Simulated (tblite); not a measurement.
**Run report: C2H12SSi5, geometry relaxation (part 1 of 3)**

The run: geometry relaxation of C2H12SSi5, SMILES CC(=S)[SiH]1[SiH2][SiH2][SiH2][SiH2]1. Method and program: GFN2-xTB geometry optimisation, gas phase (tblite 0.8.0).

It belongs to a series of runs on one base structure; here: H on Si replaced by C(S)CH3.

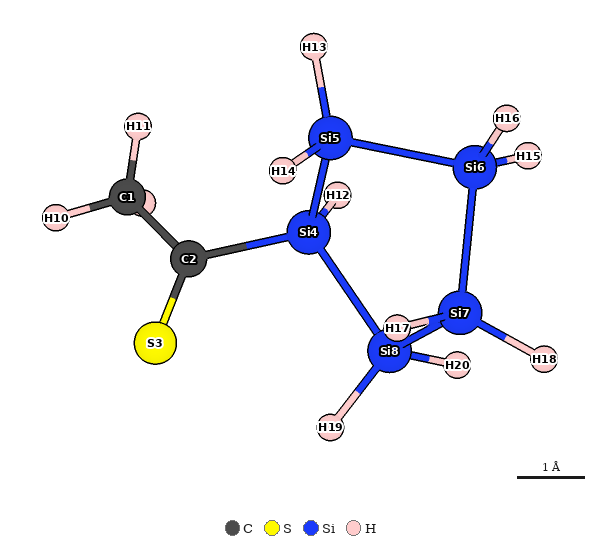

**Figure 1.** The starting structure (ball-and-stick view, seen at a tilt; atoms are numbered from 1 in the order of the input). Bond lengths as drawn: C–C 1.46 Å, C–H 1.10 to 1.13 Å, C–S 1.46 Å, C–Si 1.86 Å, H–Si 1.44 to 1.47 Å and Si–Si 2.23 to 2.26 Å.

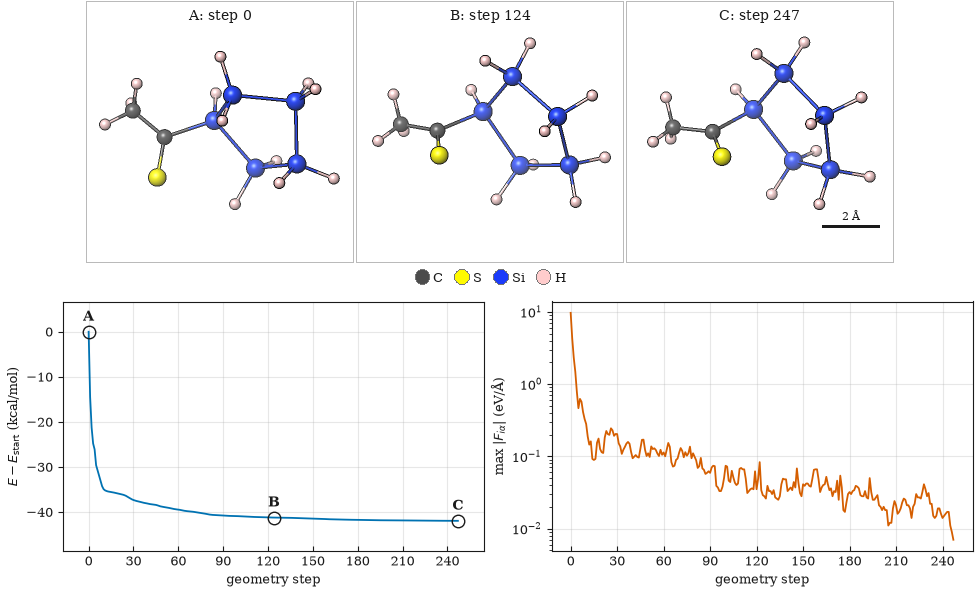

**Figure 2.** Frames of the relaxation (ball-and-stick view, seen at a tilt) above the curves, on which the letters mark them (steps are counted from 0).

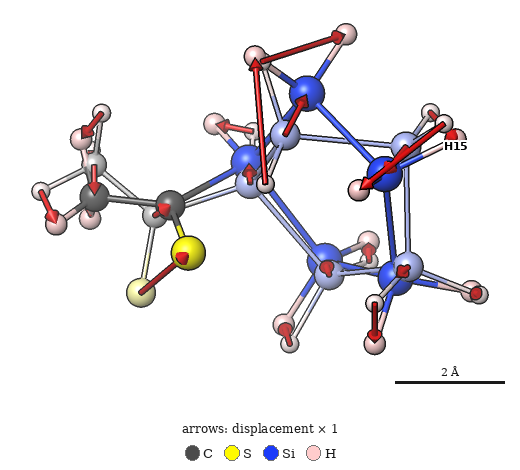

**Figure 3.** Start (faint) and end (solid) with the displacements as red arrows, at true length (ball-and-stick view, seen at a tilt). The two geometries are laid on each other by the best rigid fit. The atom that moves furthest after the best rigid fit is H14 (2.49 Å). Largest moves by element: H 2.49 Å, S 2.03 Å, Si 1.04 Å, C 0.63 Å. Among the contacts that change: C2–S3 1.463 → 1.642 Å, Si4–Si5 2.244 → 2.349 Å, Si6–Si7 2.235 → 2.340 Å, Si7–Si8 2.244 → 2.340 Å. Among the angles that change: H15–Si6–H16 114.9° → 103.7°, Si5–Si6–Si7 97.4° → 107.9°, H17–Si7–H18 113.9° → 103.7°. The energy falls by 41.9 kcal/mol in 247 geometry steps. The largest force component goes from 9.7 to 0.007 eV/Å. (Atoms are counted from 1 in the order of the input.)

The input and output of the run follow.

Input file:
```
{"job": {"kind": "relax", "xc": "GFN2-xTB", "basis": "xTB"}, "charge": 0, "multiplicity": 1}
C     -3.401800     0.476800    -0.377700
C     -2.264700    -0.257700     0.181500
S     -2.416400    -0.984400     1.441900
Si    -0.613800    -0.279600    -0.673900
Si     0.504900     1.624900    -0.279500
Si     2.598800     0.896500    -0.692200
Si     2.628500    -0.756400     0.811200
Si     0.769300    -1.834200     0.165600
H     -3.756900    -0.151600    -1.243600
H     -4.268900     0.527700     0.339500
H     -3.155600     1.455700    -0.811200
H     -0.884700    -0.480100    -2.092800
H      0.103100     2.717900    -1.120200
H      0.470000     1.898100     1.141900
H      2.682600     0.305700    -2.024500
H      3.586500     1.931300    -0.417300
H      2.361800    -0.227200     2.156800
H      3.808400    -1.597700     0.733500
H      0.106000    -2.523200     1.279800
H      1.137900    -2.731800    -0.931500
```

The first line tells a small driver script what to run in tblite; the rest is the geometry in Å.

Run as:
```bash
OMP_NUM_THREADS=1 python <driver script> task.json out
```

The program's output:
```
step      E/eV     max force
  0    -602.23287   11.164
  1    -602.85962    4.908
  2    -603.15490    2.676
  3    -603.30760    1.614
  4    -603.36469    0.822
  5    -603.51624    0.622
  6    -603.56637    0.839
  7    -603.61319    0.750
  8    -603.66928    0.419
  9    -603.71808    0.463
 10    -603.74654    0.369
 11    -603.75847    0.224
 12    -603.76470    0.166
 13    -603.76921    0.172
 14    -603.77217    0.116
 15    -603.77448    0.112
 16    -603.77690    0.126
 17    -603.77992    0.159
 18    -603.78347    0.181
 19    -603.78708    0.129
 20    -603.79029    0.132
 21    -603.79323    0.117
 22    -603.79640    0.188
 23    -603.80021    0.228
 24    -603.80506    0.205
 25    -603.81144    0.214
 26    -603.81954    0.267
 27    -603.82862    0.255
 28    -603.83747    0.197
 29    -603.84522    0.253
 30    -603.85141    0.237
 31    -603.85638    0.188
 32    -603.86047    0.170
 33    -603.86378    0.124
 34    -603.86716    0.145
 35    -603.87101    0.155
 36    -603.87493    0.150
 37    -603.87834    0.159
 38    -603.88093    0.190
 39    -603.88380    0.142
 40    -603.88728    0.110
 41    -603.89019    0.108
 42    -603.89229    0.119
 43    -603.89405    0.125
 44    -603.89574    0.132
 45    -603.89820    0.142
 46    -603.90221    0.200
 47    -603.90753    0.210
 48    -603.91202    0.152
 49    -603.91515    0.114
 50    -603.91771    0.134
 51    -603.92008    0.123
 52    -603.92254    0.148
 53    -603.92516    0.154
 54    -603.92781    0.130
 55    -603.93125    0.124
 56    -603.93363    0.139
 57    -603.93727    0.118
 58    -603.93985    0.132
 59    -603.94176    0.108
 60    -603.94371    0.118
 61    -603.94571    0.105
 62    -603.94881    0.127
 63    -603.95167    0.170
 64    -603.95463    0.169
 65    -603.95693    0.112
 66    -603.95858    0.084
 67    -603.95988    0.075
 68    -603.96117    0.097
 69    -603.96263    0.109
 70    -603.96444    0.118
 71    -603.96666    0.142
 72    -603.96907    0.157
 73    -603.97171    0.113
 74    -603.97362    0.116
 75    -603.97565    0.112
 76    -603.97767    0.151
 77    -603.98047    0.186
 78    -603.98300    0.129
 79    -603.98618    0.158
 80    -603.98851    0.125
 81    -603.99133    0.100
 82    -603.99300    0.095
 83    -603.99446    0.088
 84    -603.99514    0.105
 85    -603.99616    0.074
 86    -603.99692    0.072
 87    -603.99773    0.067
 88    -603.99851    0.065
 89    -603.99935    0.062
 90    -604.00026    0.072
 91    -604.00134    0.083
 92    -604.00239    0.086
 93    -604.00324    0.084
 94    -604.00376    0.050
 95    -604.00409    0.038
 96    -604.00435    0.034
 97    -604.00469    0.037
 98    -604.00510    0.050
 99    -604.00566    0.057
100    -604.00639    0.078
101    -604.00719    0.079
102    -604.00790    0.059
103    -604.00841    0.051
104    -604.00894    0.069
105    -604.00955    0.060
106    -604.01050    0.059
107    -604.01116    0.067
108    -604.01188    0.069
109    -604.01258    0.074
110    -604.01341    0.073
111    -604.01425    0.082
112    -604.01457    0.083
113    -604.01518    0.057
114    -604.01561    0.041
115    -604.01595    0.036
116    -604.01625    0.040
117    -604.01662    0.043
118    -604.01714    0.049
119    -604.01780    0.070
120    -604.01851    0.049
121    -604.01905    0.064
122    -604.01907    0.096
123    -604.01971    0.037
124    -604.01990    0.036
125    -604.02024    0.034
126    -604.02048    0.031
127    -604.02081    0.041
128    -604.02105    0.034
129    -604.02130    0.037
130    -604.02154    0.035
131    -604.02186    0.036
132    -604.02213    0.032
133    -604.02234    0.032
134    -604.02250    0.035
135    -604.02272    0.037
136    -604.02304    0.043
137    -604.02350    0.058
138    -604.02409    0.065
139    -604.02471    0.061
140    -604.02521    0.049
141    -604.02554    0.037
142    -604.02579    0.040
143    -604.02609    0.038
144    -604.02647    0.051
145    -604.02686    0.052
146    -604.02713    0.084
147    -604.02752    0.050
148    -604.02788    0.038
149    -604.02858    0.032
150    -604.02910    0.041
151    -604.02983    0.042
152    -604.03039    0.053
153    -604.03091    0.046
154    -604.03133    0.047
155    -604.03174    0.042
156    -604.03235    0.056
157    -604.03300    0.072
158    -604.03405    0.074
159    -604.03505    0.070
160    -604.03577    0.049
161    -604.03615    0.033
162    -604.03641    0.044
163    -604.03670    0.050
164    -604.03698    0.046
165    -604.03714    0.067
166    -604.03750    0.045
167    -604.03785    0.035
168    -604.03831    0.039
169    -604.03870    0.037
170    -604.03918    0.045
171    -604.03968    0.040
172    -604.04017    0.047
173    -604.04045    0.029
174    -604.04085    0.056
175    -604.04109    0.037
176    -604.04127    0.018
177    -604.04135    0.019
178    -604.04155    0.024
179    -604.04168    0.030
180    -604.04193    0.032
181    -604.04222    0.041
182    -604.04260    0.048
183    -604.04293    0.048
184    -604.04322    0.044
185    -604.04348    0.044
186    -604.04373    0.043
187    -604.04396    0.029
188    -604.04418    0.029
189    -604.04440    0.030
190    -604.04466    0.035
191    -604.04496    0.033
192    -604.04522    0.034
193    -604.04545    0.055
194    -604.04565    0.038
195    -604.04591    0.035
196    -604.04608    0.032
197    -604.04629    0.028
198    -604.04644    0.031
199    -604.04657    0.028
200    -604.04668    0.022
201    -604.04679    0.022
202    -604.04691    0.022
203    -604.04702    0.024
204    -604.04711    0.021
205    -604.04717    0.016
206    -604.04722    0.013
207    -604.04726    0.016
208    -604.04732    0.020
209    -604.04740    0.025
210    -604.04749    0.025
211    -604.04757    0.020
212    -604.04764    0.019
213    -604.04771    0.025
214    -604.04780    0.031
215    -604.04791    0.032
216    -604.04805    0.027
217    -604.04821    0.022
218    -604.04832    0.023
219    -604.04842    0.021
220    -604.04850    0.019
221    -604.04860    0.024
222    -604.04873    0.023
223    -604.04888    0.033
224    -604.04904    0.032
225    -604.04919    0.034
226    -604.04939    0.032
227    -604.04961    0.044
228    -604.04983    0.055
229    -604.05005    0.048
230    -604.05020    0.035
231    -604.05032    0.038
232    -604.05046    0.024
233    -604.05057    0.023
234    -604.05065    0.016
235    -604.05073    0.015
236    -604.05080    0.016
237    -604.05087    0.019
238    -604.05095    0.019
239    -604.05101    0.017
240    -604.05107    0.017
241    -604.05113    0.016
242    -604.05119    0.018
243    -604.05125    0.020
244    -604.05131    0.019
245    -604.05136    0.014
246    -604.05139    0.010
247    -604.05140    0.007
```

Trajectory as extended XYZ (Å, eV, eV/Å), 24 of the 248 frames kept, from step=0 to step=247:
```
20
Properties=species:S:1:pos:R:3:forces:R:3 step=0 energy=-602.23287
C    -3.4018    0.4768   -0.3777   -1.7240   0.0150  -1.2590
C    -2.2647   -0.2577    0.1815    0.8100   4.8240  -8.0150
S    -2.4164   -0.9844    1.4419   -1.0600  -5.4750   9.6710
Si   -0.6138   -0.2796   -0.6739   -0.5000  -0.0720  -1.0230
Si    0.5049    1.6249   -0.2795   -0.0530   0.8620  -0.1560
Si    2.5988    0.8965   -0.6922    0.8580   0.8580  -0.4610
Si    2.6285   -0.7564    0.8112    0.7570  -0.4700   0.9680
Si    0.7693   -1.8342    0.1656   -0.3850  -1.6230   0.3800
H    -3.7569   -0.1516   -1.2436    0.1480   0.5620   0.5480
H    -4.2689    0.5277    0.3395    0.8890   0.1790  -0.6100
H    -3.1556    1.4557   -0.8112   -0.0560  -0.2320   0.3330
H    -0.8847   -0.4801   -2.0928   -0.1680   0.0560  -0.2930
H     0.1031    2.7179   -1.1202   -0.2660   0.5730  -0.0400
H     0.4700    1.8981    1.1419   -0.2000   0.3770   0.2780
H     2.6826    0.3057   -2.0245    0.1850   0.1710  -0.1520
H     3.5865    1.9313   -0.4173    0.2070   0.0660  -0.3110
H     2.3618   -0.2272    2.1568    0.3290  -0.0940   0.0050
H     3.8084   -1.5977    0.7335    0.2170  -0.0940   0.2960
H     0.1060   -2.5232    1.2798    0.1170  -0.2390  -0.2370
H     1.1379   -2.7318   -0.9315   -0.1030  -0.2450   0.0780
20
Properties=species:S:1:pos:R:3:forces:R:3 step=11 energy=-603.75847
C    -3.4712    0.4423   -0.4163   -0.0320   0.0710  -0.1610
C    -2.3180   -0.2977    0.1570   -0.0660   0.1780   0.0260
S    -2.4637   -0.9674    1.6374    0.0900  -0.0810   0.1880
Si   -0.6488   -0.3176   -0.7374   -0.0180   0.0360   0.1230
Si    0.4983    1.7127   -0.3542    0.0630  -0.0500  -0.0310
Si    2.7007    0.9757   -0.6415   -0.0570   0.0290   0.0080
Si    2.6827   -0.8396    0.8316   -0.0320   0.0160  -0.0390
Si    0.7308   -1.9756    0.1822    0.1160  -0.0440   0.0050
H    -3.8405   -0.0958   -1.2849   -0.0900  -0.1300  -0.1330
H    -4.2929    0.5737    0.2880    0.1140  -0.0910   0.0350
H    -3.1472    1.4145   -0.7765    0.0550   0.1660  -0.0080
H    -0.9892   -0.4377   -2.1688   -0.0560  -0.0090   0.0310
H     0.0022    2.9056   -1.0507   -0.0130  -0.0460  -0.0530
H     0.3572    2.0714    1.0634   -0.0790   0.0410   0.0210
H     2.8027    0.4530   -2.0168    0.0430   0.0400  -0.0040
H     3.7476    2.0002   -0.5761   -0.0230  -0.0210   0.0440
H     2.5438   -0.2887    2.1880    0.0170  -0.0430   0.0140
H     3.9139   -1.6342    0.9016   -0.0260  -0.0210  -0.0310
H     0.0959   -2.7572    1.2471    0.0430  -0.0130  -0.1100
H     1.0905   -2.9269   -0.8858   -0.0490  -0.0270   0.0750
20
Properties=species:S:1:pos:R:3:forces:R:3 step=21 energy=-603.79323
C    -3.4658    0.4489   -0.4360   -0.0180   0.0090  -0.0200
C    -2.3085   -0.2544    0.1795   -0.0200  -0.0150   0.1010
S    -2.4445   -0.9073    1.6751   -0.0070   0.0810  -0.0120
Si   -0.6350   -0.3173   -0.6919   -0.0930  -0.0340  -0.0120
Si    0.4898    1.7157   -0.3492    0.0420   0.0480  -0.0060
Si    2.6959    0.9950   -0.6380   -0.0070   0.0070   0.0530
Si    2.6968   -0.8340    0.8208   -0.0360  -0.0850  -0.0310
Si    0.7589   -1.9928    0.1703    0.0440  -0.0020   0.0360
H    -3.8262   -0.1023   -1.3043    0.0350  -0.1110  -0.0160
H    -4.2836    0.5535    0.2724   -0.0500   0.0030   0.0320
H    -3.1702    1.4322   -0.7982    0.0740   0.0580   0.0340
H    -1.0402   -0.4405   -2.1020    0.0140  -0.0140  -0.0960
H    -0.0096    2.8652   -1.1143    0.0070  -0.0360  -0.0200
H     0.2872    2.1199    1.0527    0.0040   0.0320  -0.0620
H     2.8443    0.4992   -2.0216   -0.0030   0.0430   0.0520
H     3.7480    2.0075   -0.5222   -0.0110   0.0190   0.0430
H     2.5648   -0.3326    2.1990    0.0160  -0.0270  -0.0420
H     3.9071   -1.6618    0.8657    0.0020   0.0120  -0.0320
H     0.1171   -2.8025    1.2009   -0.0270  -0.0040   0.0760
H     1.0686   -2.9810   -0.8714    0.0340   0.0130  -0.0790
```

Cost: the GFN2-xTB geometry optimisation behind this (20 atoms in its input) took 14 s (wall time) on one thread of Intel Xeon at 2.5 GHz, with a peak memory of 0.18 GiB. The host was shared, so the time is rough.
